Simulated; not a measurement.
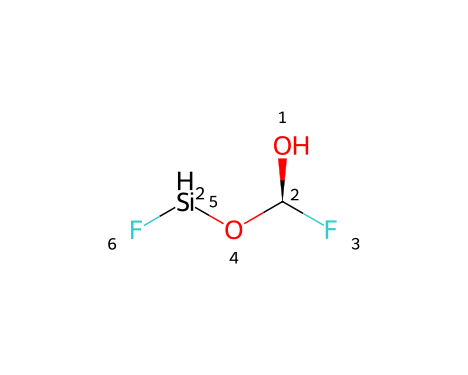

A structural formula, with wedges where it has stereocentres; small numbers name the atoms. The configuration is that of a computed structure (PBE0-D4/def2-TZVP).

Q: Assign CIP descriptors.

A: C2: R.

Time and hardware: the PBE0-D4/def2-TZVP relaxation behind this (10 atoms in its input) took 35 s of wall time on 4 threads of Intel Xeon Platinum 8488C. The host was shared, and the program was a development build.
